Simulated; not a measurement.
**Simulated STM of 1T-HfSSe on Mg(0001)**

What would an STM show on 1T-HfSSe on Mg(0001) at several biases?

Method: plane-wave DFT, PBE-D3(BJ), built-in PAW, in the first sound run; inputs show where later runs differ.

### 1. The starting structure

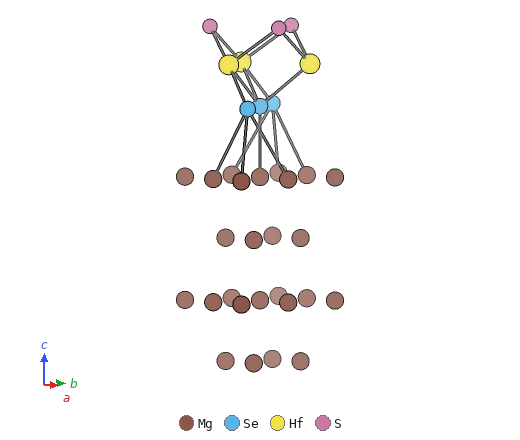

The starting structure, seen from the side, with the c axis up (magnesium brown, selenium blue, hafnium yellow, sulfur pink). Bonds to atoms that aren't drawn are left out. Some periodic images of atoms are drawn too.

The cell holds 25 atoms: 16 Mg, 3 Se, 3 Hf and 3 S. Its edges and angles: a = 6.409 Å, b = 6.409 Å, c = 31.182 Å, α = 90.0°, β = 90.0°, γ = 120.0°. Vacuum lies along c.

### 2. Relaxation

The structure is relaxed first, because levels and dipoles at a surface follow the positions of the outer atoms.

The input, input.yaml:

```yaml
crystal:
  lattice:
    - [6.408587988, 0.0, 0.0]
    - [-3.204293994, 5.55, 0.0]
    - [0.0, 0.0, 31.1816815752]
  atoms:
    - { symbol: Mg, position: [0.16666667, 0.33333333, 0.2725959464] }
    - { symbol: Mg, position: [0.16666667, 0.83333333, 0.2725959464] }
    - { symbol: Mg, position: [0.66666667, 0.33333333, 0.2725959464] }
    - { symbol: Mg, position: [0.66666667, 0.83333333, 0.2725959464] }
    - { symbol: Mg, position: [0.0, 0.0, 0.356187333] }
    - { symbol: Mg, position: [0.0, 0.5, 0.356187333] }
    - { symbol: Mg, position: [0.5, 0.0, 0.356187333] }
    - { symbol: Mg, position: [0.5, 0.5, 0.356187333] }
    - { symbol: Mg, position: [0.16666667, 0.33333333, 0.4397787197] }
    - { symbol: Mg, position: [0.16666667, 0.83333333, 0.4397787197] }
    - { symbol: Mg, position: [0.66666667, 0.33333333, 0.4397787197] }
    - { symbol: Mg, position: [0.66666667, 0.83333333, 0.4397787197] }
    - { symbol: Mg, position: [0.0, 0.0, 0.5233701063] }
    - { symbol: Mg, position: [0.0, 0.5, 0.5233701063] }
    - { symbol: Mg, position: [0.5, 0.0, 0.5233701063] }
    - { symbol: Mg, position: [0.5, 0.5, 0.5233701063] }
    - { symbol: Se, position: [0.5, 0.5, 0.6195804403] }
    - { symbol: Se, position: [0.83333333, 0.16666667, 0.6195804403] }
    - { symbol: Se, position: [0.16666667, 0.83333334, 0.6195804403] }
    - { symbol: Hf, position: [0.5, 0.16666667, 0.6773840174] }
    - { symbol: Hf, position: [0.83333333, 0.83333334, 0.6773840174] }
    - { symbol: Hf, position: [0.16666667, 0.5, 0.6773840174] }
    - { symbol: S, position: [0.5, 0.83333334, 0.7274040536] }
    - { symbol: S, position: [0.83333333, 0.5, 0.7274040536] }
    - { symbol: S, position: [0.16666667, 0.16666667, 0.7274040536] }
kpoints:
  mp_grid: { grid: [5, 5, 1] }
hamiltonian:
  xc: pbe
  dispersion: d3bj
scf:
  occupations: { method: fermi_dirac, width: 0.1 }
  convergence: { dr2_threshold: 1.0e-08 }
efield:
  axis: 3
  dipole_correction: true
  ramp_position: 0.97
  ramp_width: 0.06
relax:
  f_tol: 0.015
  max_steps: 90
  constraints: [{ sites: [0, 1, 2, 3, 4, 5, 6, 7] }]
output:
  write_potential: true
  write_density: true
  volumetric_format: npy
```

Command:

```sh
> dft run input.yaml --threads 8 --pin off --max-ram 12288MiB --backend cpu --events-out ev --progress --plain --runs-dir out
```

Numbers of over 12 decimals in the logs are rounded to 6 here.

Output:

```text
Engine: dft, x86_64-unknown-linux-gnu
Pseudopotentials: kind: paw
Pseudopotential: Mg, paw, valence charge 10, recommended cutoff 420 eV (normal), Mg.paw
Pseudopotential: Se, paw, valence charge 16, recommended cutoff 420 eV (normal), Se.paw
Pseudopotential: Hf, paw, valence charge 26, recommended cutoff 420 eV (normal), Hf.paw
Pseudopotential: S, paw, valence charge 6, recommended cutoff 420 eV (normal), S.paw
Functional definition: PBE
  parameter kappa = 0.804
  parameter beta = 0.066725
  exchange = pbe_x(kappa = kappa, mu = beta*pi^2/3)
  correlation = pbe_c(beta = beta)
Crystal: 25 atoms, lattice volume = 1109.060 Å³
Basis set: ecut = 420 eV, 21717 PW (Γ), exchange–correlation on 90×90×432 points (8 copies of the dense FFT grid, shifted against one another)
Bands: 183, of which v1, the nominal top of the filled ones, is band 152 counted from 1 (151 counted from 0)
Symmetry: 3 space group operations
Space group: P3 (ITA 143), of the structure as read, at distance tolerance 1.0e-4 Å
k-points: 5 of 25 (time reversal used)
Non-local potential: Mg, projectors of the file, l = 0: 3, l = 1: 2, l = 2: 1
Non-local potential: Se, projectors of the file, l = 0: 2, l = 1: 2, l = 2: 3, l = 3: 1
Non-local potential: Hf, projectors of the file, l = 0: 3, l = 1: 2, l = 2: 2, l = 3: 3
Non-local potential: S, projectors of the file, l = 0: 2, l = 1: 2, l = 2: 2
PAW form: soft (Blöchl's): semilocal exchange-correlation on the pseudo side does not see the compensation charge
PAW one-centre angular grid: Mg, 110 points (default); XC on 64 Gauss nodes
PAW one-centre angular grid: Se, 590 points (default); XC on 64 Gauss nodes
PAW one-centre angular grid: Hf, 590 points (default); XC on 64 Gauss nodes
PAW one-centre angular grid: S, 110 points (default); XC on 64 Gauss nodes
Initial density: superposition of atomic densities (neutral atoms: chi_scale 0, normalization atom), corrected by the library's trained network
Initial wavefunctions: pseudopotential atomic-orbital guess
Functional: x = pbe(κ = 0.804, μ = 0.219515), c = pbe(β = 0.066725)
SCF iter   1: F=—  HF=-97075.694276 eV  |F-HF|=—  |Δ(HF+E_count)|=         —  Δρ=2.32e-3  dr2=5.05e0  ethr=1.77e-3  p=-0.392 e·Å  D=-6.40e-2 V/Å  ΔV_dip=2.00 eV  dr2_dipole=4.02e0  V_vac-E_F(+/−)=5.57/3.57 eV  ⟨swp⟩=11.8  Hψ=4495  notcnv=0  defer=8
efield: sawtooth ramp at fractional position 0.9700 (set: `efield.ramp_position`, or a place that a band, a saddle search or an elastic batch's reference lends), width 0.0600; the density the first Hamiltonian is built on has a dipole p = -0.392 e·Å; the dipole correction subtracts the counter field D = -6.40e-2 V/Å, which shifts the + side's vacuum level by +2.00 eV against the − side's; the planar-averaged density in the ramp window peaks in size at 3.1e-5 e/Å³
preconditioner: auto → LDOS  [metal: Δε(μ)=0.090 eV  Ē_g=9.552 eV  σ=0.100 eV  W_gap=0.22  n_scr=188 (ndim 8)  ℏωp=12.3 eV  f_vac=0.438  D(μ)=9.08/eV (n_scr^D=42)  β→1.0]
SCF iter   2: F=—  HF=-97075.575729 eV  |F-HF|=—  |Δ(HF+E_count)|=   1.19e-1  Δρ=1.25e-3  dr2=7.11e-1  ethr=1.66e-3  p=-0.281 e·Å  D=-4.59e-2 V/Å  ΔV_dip=1.43 eV  dr2_dipole=4.37e-1  V_vac-E_F(+/−)=5.26/3.83 eV  ⟨swp⟩=1.0  Hψ=1055  notcnv=0  defer=13
SCF iter   3: F=—  HF=-97075.552145 eV  |F-HF|=—  |Δ(HF+E_count)|=   2.36e-2  Δρ=3.84e-4  dr2=1.55e-2  ethr=2.34e-4  p=-0.297 e·Å  D=-4.85e-2 V/Å  ΔV_dip=1.51 eV  dr2_dipole=5.29e-3  V_vac-E_F(+/−)=5.28/3.77 eV  ⟨swp⟩=2.0  Hψ=1158  notcnv=0  defer=23
SCF iter   4: F=—  HF=-97075.550487 eV  |F-HF|=—  |Δ(HF+E_count)|=   1.66e-3  Δρ=1.02e-4  dr2=2.40e-4  ethr=5.09e-6  p=-0.298 e·Å  D=-4.86e-2 V/Å  ΔV_dip=1.52 eV  dr2_dipole=3.36e-5  V_vac-E_F(+/−)=5.29/3.78 eV  ⟨swp⟩=2.0  Hψ=1147  notcnv=0  defer=23
SCF iter   5: F=—  HF=-97075.550486 eV  |F-HF|=—  |Δ(HF+E_count)|=   8.40e-7  Δρ=3.93e-5  dr2=9.60e-5  ethr=7.88e-8  p=-0.296 e·Å  D=-4.83e-2 V/Å  ΔV_dip=1.51 eV  dr2_dipole=5.63e-5  V_vac-E_F(+/−)=5.28/3.78 eV  ⟨swp⟩=2.8  Hψ=1673  notcnv=0  defer=23
SCF iter   6: F=—  HF=-97075.550633 eV  |F-HF|=—  |Δ(HF+E_count)|=   1.46e-4  Δρ=1.54e-5  dr2=8.12e-6  ethr=3.16e-8  p=-0.296 e·Å  D=-4.84e-2 V/Å  ΔV_dip=1.51 eV  dr2_dipole=2.60e-6  V_vac-E_F(+/−)=5.28/3.78 eV  ⟨swp⟩=2.0  Hψ=1585  notcnv=0  defer=23
SCF iter   7: F=—  HF=-97075.550668 eV  |F-HF|=—  |Δ(HF+E_count)|=   3.59e-5  Δρ=3.95e-6  dr2=1.94e-7  ethr=2.67e-9  p=-0.297 e·Å  D=-4.84e-2 V/Å  ΔV_dip=1.51 eV  dr2_dipole=3.12e-9  V_vac-E_F(+/−)=5.29/3.78 eV  ⟨swp⟩=2.0  Hψ=1604  notcnv=0  defer=21
SCF iter   8: F=—  HF=-97075.550669 eV  |F-HF|=—  |Δ(HF+E_count)|=   2.34e-7  Δρ=1.34e-6  dr2=3.10e-8  ethr=6.38e-11  p=-0.297 e·Å  D=-4.84e-2 V/Å  ΔV_dip=1.51 eV  dr2_dipole=5.15e-9  V_vac-E_F(+/−)=5.29/3.78 eV  ⟨swp⟩=2.4  Hψ=1579  notcnv=0  defer=21
SCF iter   9: F=-97075.550669 eV  HF=-97075.550669 eV  |F-HF|=8.50e-9  |Δ(HF+E_count)|=   3.39e-8  Δρ=3.68e-7  dr2=2.06e-9  ethr=3.29e-12  p=-0.297 e·Å  D=-4.84e-2 V/Å  ΔV_dip=1.51 eV  dr2_dipole=4.40e-10  V_vac-E_F(+/−)=5.29/3.78 eV  ⟨swp⟩=9.0  Hψ=5929  notcnv=0
SCF 1 converged in 9 iterations: F = -97075.550669 eV  dr2 = 2.06e-9
  greatest PAW one-centre occupation: 1.000 electrons in one spin orbital (limit 2), on the Mg atom at site 9 (counted from 0), in its partial waves of l = 0
relax step   1: F+E_penalty+E_count = -97075.55066875 eV  Δ(F+E_penalty+E_count) = +0.000e0 eV  max|allowed force component| = 1.776e0 eV/Å  Δτ_max = 0.0000 Å  (9 SCF iters, accepted)
Initial density: handed on by an earlier stage of this run
Initial wavefunctions: those handed on with the density
iter 1 solved again at ethr=2.02e-4 eV; its pass at ethr=3.10e-3 eV (dr2=6.15e-1 eV) is discarded
SCF iter   1: F=—  HF=-97076.441981 eV  |F-HF|=—  |Δ(HF+E_count)|=         —  Δρ=3.95e-3  dr2=6.45e-1  ethr=2.02e-4  p=-0.297 e·Å  D=-4.84e-2 V/Å  ΔV_dip=1.51 eV  dr2_dipole=6.13e-2  V_vac-E_F(+/−)=5.27/3.76 eV  ⟨swp⟩=1.8  Hψ=2866  notcnv=0  defer=13
efield: sawtooth ramp at fractional position 0.9700 (set: `efield.ramp_position`, or a place that a band, a saddle search or an elastic batch's reference lends), width 0.0600; the density the first Hamiltonian is built on has a dipole p = -0.297 e·Å; the dipole correction subtracts the counter field D = -4.84e-2 V/Å, which shifts the + side's vacuum level by +1.51 eV against the − side's; the planar-averaged density in the ramp window peaks in size at 4.1e-6 e/Å³
preconditioner: auto → LDOS  [metal: Δε(μ)=0.079 eV  Ē_g=9.799 eV  σ=0.100 eV  W_gap=0.19  n_scr=188 (ndim 8)  ℏωp=12.3 eV  f_vac=0.444  D(μ)=9.36/eV (n_scr^D=42)  β→1.0]
[...]
preconditioner: auto → LDOS  [metal: Δε(μ)=0.053 eV  Ē_g=9.955 eV  σ=0.100 eV  W_gap=0.13  n_scr=188 (ndim 8)  ℏωp=12.3 eV  f_vac=0.472  D(μ)=13.02/eV (n_scr^D=68)  β→1.0]
SCF iter   2: F=—  HF=-97076.770332 eV  |F-HF|=—  |Δ(HF+E_count)|=   2.63e-4  Δρ=1.98e-4  dr2=6.08e-4  ethr=7.90e-7  p=-0.238 e·Å  D=-3.89e-2 V/Å  ΔV_dip=1.21 eV  dr2_dipole=4.70e-5  V_vac-E_F(+/−)=4.82/3.61 eV  ⟨swp⟩=2.0  Hψ=1739  notcnv=0  defer=19
SCF iter   3: F=—  HF=-97076.770250 eV  |F-HF|=—  |Δ(HF+E_count)|=   8.18e-5  Δρ=6.72e-5  dr2=7.91e-5  ethr=2.00e-7  p=-0.237 e·Å  D=-3.87e-2 V/Å  ΔV_dip=1.21 eV  dr2_dipole=9.23e-8  V_vac-E_F(+/−)=4.82/3.61 eV  ⟨swp⟩=2.0  Hψ=1588  notcnv=0  defer=19
SCF iter   4: F=—  HF=-97076.770171 eV  |F-HF|=—  |Δ(HF+E_count)|=   7.91e-5  Δρ=1.47e-5  dr2=5.73e-6  ethr=2.60e-8  p=-0.237 e·Å  D=-3.87e-2 V/Å  ΔV_dip=1.21 eV  dr2_dipole=8.90e-8  V_vac-E_F(+/−)=4.82/3.61 eV  ⟨swp⟩=2.0  Hψ=1263  notcnv=0  defer=19
SCF iter   5: F=—  HF=-97076.770200 eV  |F-HF|=—  |Δ(HF+E_count)|=   2.89e-5  Δρ=6.17e-6  dr2=5.50e-7  ethr=1.88e-9  p=-0.237 e·Å  D=-3.87e-2 V/Å  ΔV_dip=1.21 eV  dr2_dipole=1.25e-9  V_vac-E_F(+/−)=4.82/3.61 eV  ⟨swp⟩=2.2  Hψ=1280  notcnv=0  defer=19
SCF iter   6: F=—  HF=-97076.770200 eV  |F-HF|=—  |Δ(HF+E_count)|=   1.13e-7  Δρ=2.46e-6  dr2=3.39e-7  ethr=1.81e-10  p=-0.237 e·Å  D=-3.87e-2 V/Å  ΔV_dip=1.21 eV  dr2_dipole=1.24e-7  V_vac-E_F(+/−)=4.82/3.61 eV  ⟨swp⟩=2.6  Hψ=1645  notcnv=0  defer=19
SCF iter   7: F=—  HF=-97076.770200 eV  |F-HF|=—  |Δ(HF+E_count)|=   1.00e-8  Δρ=1.23e-6  dr2=8.48e-8  ethr=1.12e-10  p=-0.237 e·Å  D=-3.87e-2 V/Å  ΔV_dip=1.21 eV  dr2_dipole=2.68e-8  V_vac-E_F(+/−)=4.82/3.61 eV  ⟨swp⟩=2.0  Hψ=1128  notcnv=0  defer=19
SCF iter   8: F=-97076.770200 eV  HF=-97076.770200 eV  |F-HF|=4.96e-9  |Δ(HF+E_count)|=   1.44e-8  Δρ=3.04e-7  dr2=5.29e-9  ethr=3.29e-12  p=-0.237 e·Å  D=-3.87e-2 V/Å  ΔV_dip=1.21 eV  dr2_dipole=2.47e-9  V_vac-E_F(+/−)=4.82/3.61 eV  ⟨swp⟩=7.0  Hψ=5710  notcnv=0
SCF 9 converged in 8 iterations: F = -97076.770200 eV  dr2 = 5.29e-9
relax step   9: F+E_penalty+E_count = -97076.77020034 eV  Δ(F+E_penalty+E_count) = -1.420e-3 eV  max|allowed force component| = 5.265e-3 eV/Å  Δτ_max = 0.0142 Å  (8 SCF iters, accepted)
NSCF: frozen V_eff on 5 k-points
the band table was solved once a step of the walk had ended and its energy, with any forces and stress, was formed, with the checks that follow a solve (3757 applications of the Hamiltonian). They found nothing against the state; the energy, forces and stress were not computed again (output.eigenvalues in the input reference)
SCF converged after 8 iterations
Free energy (F): -97076.770200 eV
Harris-Foulkes:  -97076.770200 eV  (|F-HF|=4.96e-9)
Internal energy: -97076.352159 eV  (E = F + TS)
E sigma→0 (E₀):  -97076.561180 eV
Entropy (-TS):   -0.418042 eV (-16.722 meV/atom)
Fermi energy:    2.070854 eV
Dipole field:    D = -0.038685 V/Å  (p = -0.237104 e·Å, saw-weighted, corrected)
Work function:   Φ+ = 4.8192 eV   Φ− = 3.6130 eV
Levels:          The Fermi level and band energies are counted from a zero that moves with the ramp; work functions are not
--- Per-component energies (eV) ---
  E_band       = -9283.291549
  E_kinetic    = 3138.899976
  E_local      = -395881.503692  (includes V_loc(G=0)·N_el)
  E_nonlocal   = -3903.733525
  E_hartree    = 192416.998506
  E_xc         = -1957.411744
  E_vxc        = -1940.423618  (∫ρ·V_xc dr)
  E_paw        = -32995.069414  (= ΣΔE_a)
  E_vpaw       = 4465.810221  (= ΣTr[D̂ρ^β])
  E_aug_tail   = -0.001808  (compensation charges beyond the density's cutoff)
  E_efield     = 0.004586  (sawtooth field / dipole correction)
  E_vefield    = 3.651803  (∫n·V_field dr)
  E_ewald      = 142112.356561
  E_disp       = -6.891605  (pairwise vdW)
  E_smearing   = -0.418042  (= −TS)
  E_closure    = -0.000000  (closes the sum)
  Σ components = -97076.770200   (vs F -97076.770200, Δ=0.00e0)
--- Forces (eV/Å), atoms counted from 1 ---
  atom   1  Mg     0.00151231     0.00018684     0.03221736
  atom   2  Mg     0.00000000     0.00000000     0.05054031
  atom   3  Mg    -0.00091796     0.00121627     0.03221736
  atom   4  Mg    -0.00059434    -0.00140311     0.03221736
  atom   5  Mg     0.02282676    -0.01285944    -0.03738009
  atom   6  Mg    -0.00027677     0.02619828    -0.03738009
  atom   7  Mg    -0.02254999    -0.01333883    -0.03738009
  atom   8  Mg    -0.00000000    -0.00000000    -0.04856177
  atom   9  Mg     0.00096837     0.00048322     0.00001714
  atom  10  Mg    -0.00000000     0.00000000     0.00040132
  atom  11  Mg    -0.00090267     0.00059702     0.00001714
  atom  12  Mg    -0.00006570    -0.00108025     0.00001714
  atom  13  Mg     0.00075232     0.00075488     0.00209740
  atom  14  Mg    -0.00102990     0.00027409     0.00209740
  atom  15  Mg     0.00027759    -0.00102897     0.00209740
  atom  16  Mg     0.00000000    -0.00000000     0.00174349
  atom  17  Se    -0.00000000     0.00000000     0.00321595
  atom  18  Se    -0.00000000    -0.00000000     0.00526543
  atom  19  Se     0.00000000     0.00000000     0.00453983
  atom  20  Hf     0.00044266    -0.00070125    -0.00259491
  atom  21  Hf     0.00038597     0.00073398    -0.00259491
  atom  22  Hf    -0.00082863    -0.00003273    -0.00259491
  atom  23  S      0.00010371    -0.00063962    -0.00007425
  atom  24  S     -0.00060578     0.00023000    -0.00007425
  atom  25  S      0.00050207     0.00040962    -0.00007425
  max |Σ_I F_I| component: 7.47e-6 eV/Å
--- Band table (eV; the first three rows and the last of 5) ---
  k-point 0: bands = [... 148 lower, 0.8859, 0.8859, 0.8934, 1.0662, 2.0500, 2.1643, 2.1643, 2.3219, ... 27 higher]
  k-point 1: bands = [... 148 lower, 1.1672, 1.3363, 1.4737, 1.8856, 2.1273, 2.1631, 2.1955, 2.5888, ... 27 higher]
  k-point 2: bands = [... 148 lower, 1.2662, 1.3187, 1.9158, 2.2823, 2.3703, 2.4749, 2.5310, 2.8897, ... 27 higher]
  k-point 4: bands = [... 148 lower, 1.2500, 1.6716, 1.9743, 2.1010, 2.1139, 2.2196, 2.2380, 2.4031, ... 27 higher]
--- Relaxed structure (9 steps of the walk, 9 accepted, 0 SCFs on fresh bases) ---
  F+E_penalty+E_count = -97076.77020034 eV   max|allowed force component| = 5.265e-3 eV/Å
  atoms:
    - { symbol: Mg, position: [0.166667, 0.333333, 0.2725959464] }
    - { symbol: Mg, position: [0.166667, 0.833333, 0.2725959464] }
    - { symbol: Mg, position: [0.666667, 0.333333, 0.2725959464] }
    - { symbol: Mg, position: [0.666667, 0.833333, 0.2725959464] }
    - { symbol: Mg, position: [-1.2582527813699066e-17, -6.217248938521263e-17, 0.356187] }
    - { symbol: Mg, position: [0.0, 0.500000, 0.356187] }
    - { symbol: Mg, position: [0.500000, -6.217248938521263e-17, 0.356187] }
    - { symbol: Mg, position: [0.500000, 0.500000, 0.356187] }
    - { symbol: Mg, position: [0.161761, 0.330579, 0.438062] }
    - { symbol: Mg, position: [0.166667, 0.833333, 0.438780] }
    - { symbol: Mg, position: [0.669421, 0.331182, 0.438062] }
    - { symbol: Mg, position: [0.668818, 0.838239, 0.438062] }
    - { symbol: Mg, position: [-0.00242036, -0.00147315, 0.520252] }
    - { symbol: Mg, position: [0.00147315, 0.499053, 0.520252] }
    - { symbol: Mg, position: [0.500947, 0.00242036, 0.520252] }
    - { symbol: Mg, position: [0.500000, 0.500000, 0.512836] }
    - { symbol: Se, position: [0.500000, 0.500000, 0.596214] }
    - { symbol: Se, position: [0.833333, 0.166667, 0.593028] }
    - { symbol: Se, position: [0.166667, 0.833333, 0.592949] }
    - { symbol: Hf, position: [0.499785, 0.166729, 0.648975] }
    - { symbol: Hf, position: [0.833271, 0.833057, 0.648975] }
    - { symbol: Hf, position: [0.166943, 0.500215, 0.648975] }
    - { symbol: S, position: [0.500284, 0.832857, 0.692650] }
    - { symbol: S, position: [0.832574, 0.499716, 0.692650] }
    - { symbol: S, position: [0.167143, 0.167426, 0.692650] }
```

The job ended after 2.2 min (8 threads of Intel Xeon Platinum 8175M at 2.50GHz (Skylake/Cascade Lake), shared host; peak memory 4.7 GiB).

Relaxation path:

```csv
step,energy less that of the first step (eV),largest force component (eV/Å)
1,0.0000,1.7756
2,-0.7558,0.3507
3,-0.9519,0.2317
4,-1.0550,0.2374
5,-1.1369,0.2244
6,-1.1935,0.0871
7,-1.2146,0.2220
8,-1.2181,0.1549
9,-1.2195,0.0053
```

Forces are held to the 3 operations that the run works with; a distortion that breaks them can't arise in this run.

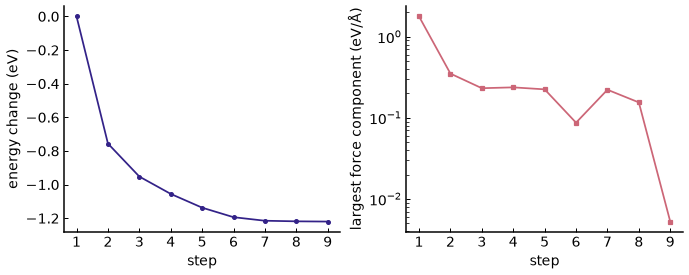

Energy and largest force along the relaxation.

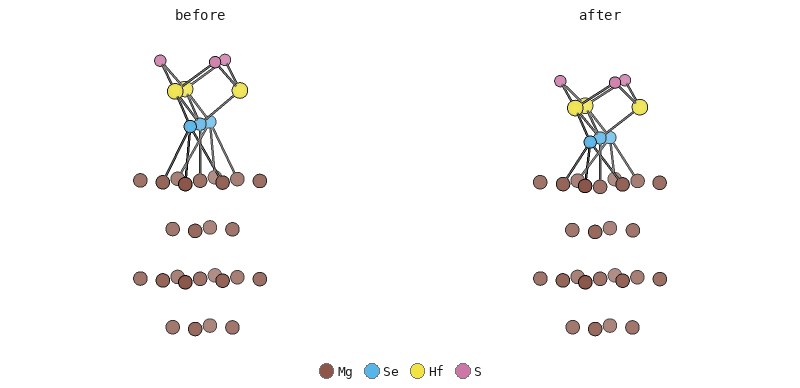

The structure before and after the relaxation, drawn at the same scale. Bonds to atoms that aren't drawn are left out.

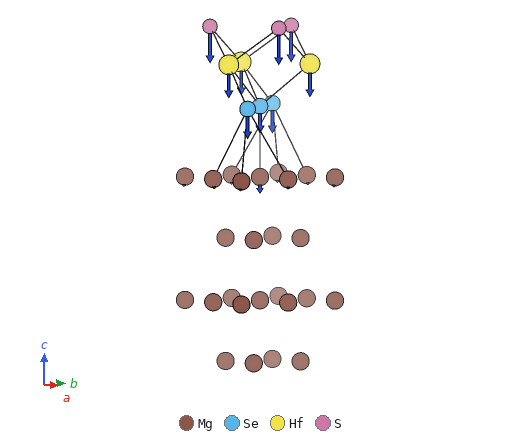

Displacements in the relaxation, exaggerated; the longest in the cell stands for 1.08 Å. Bonds to atoms that aren't drawn are left out. Some periodic images of atoms are drawn too.

The atoms that moved most (Å):

```csv
atom,dx,dy,dz,length
S23,0.003,-0.003,-1.084,1.084
S24,-0.004,-0.002,-1.084,1.084
S25,0.001,0.004,-1.084,1.084
Hf21,0.000,-0.002,-0.886,0.886
Hf20,-0.002,0.000,-0.886,0.886
Hf22,0.001,0.001,-0.886,0.886
Se19,0.000,0.000,-0.830,0.830
Se18,0.000,0.000,-0.828,0.828
```

Final coordinates:

```cif
data_structure
_symmetry_space_group_name_H-M 'P 1'
_symmetry_Int_Tables_number 1
_cell_length_a 6.4086
_cell_length_b 6.4086
_cell_length_c 31.1817
_cell_angle_alpha 90.000
_cell_angle_beta 90.000
_cell_angle_gamma 120.000
_cell_volume 1109.06
loop_
_atom_site_label
_atom_site_type_symbol
_atom_site_fract_x
_atom_site_fract_y
_atom_site_fract_z
_atom_site_occupancy
Mg1 Mg 0.16667 0.33333 0.27260 1
Mg2 Mg 0.16667 0.83333 0.27260 1
Mg3 Mg 0.66667 0.33333 0.27260 1
Mg4 Mg 0.66667 0.83333 0.27260 1
Mg5 Mg 0.00000 0.00000 0.35619 1
Mg6 Mg 0.00000 0.50000 0.35619 1
Mg7 Mg 0.50000 0.00000 0.35619 1
Mg8 Mg 0.50000 0.50000 0.35619 1
Mg9 Mg 0.16176 0.33058 0.43806 1
Mg10 Mg 0.16667 0.83333 0.43878 1
Mg11 Mg 0.66942 0.33118 0.43806 1
Mg12 Mg 0.66882 0.83824 0.43806 1
Mg13 Mg 0.99758 0.99853 0.52025 1
Mg14 Mg 0.00147 0.49905 0.52025 1
Mg15 Mg 0.50095 0.00242 0.52025 1
Mg16 Mg 0.50000 0.50000 0.51284 1
Se17 Se 0.50000 0.50000 0.59621 1
Se18 Se 0.83333 0.16667 0.59303 1
Se19 Se 0.16667 0.83333 0.59295 1
Hf20 Hf 0.49979 0.16673 0.64898 1
Hf21 Hf 0.83327 0.83306 0.64898 1
Hf22 Hf 0.16694 0.50021 0.64898 1
S23 S 0.50028 0.83286 0.69265 1
S24 S 0.83257 0.49972 0.69265 1
S25 S 0.16714 0.16743 0.69265 1
```

Numbers from this step:

| Item | Value |
| --- | --- |
| energy at zero smearing | -97076.5612 eV |
| work function, upper face | 4.819 eV |
| work function, lower face | 3.613 eV |
| dipole along the normal | -0.2371 e·Å |
| step between the vacuum levels | 1.206 eV |

The relaxation took 9 steps and lowered the energy by 1.2 eV; the largest force on the free atoms ends at 0.0053 eV/Å.

The work function of the upper face is 4.82 eV.

[end of part 1 of 3]

[Logs are printed without paths, hosts, clocks, repeated set-up lines and the standing remarks that a program may print on its own settings, such as how far it seeks lower states.]

[Hosts, paths, dates, database ids (printed as entryN), source tags and the programs' standing remarks are cut or masked in the printed files.]
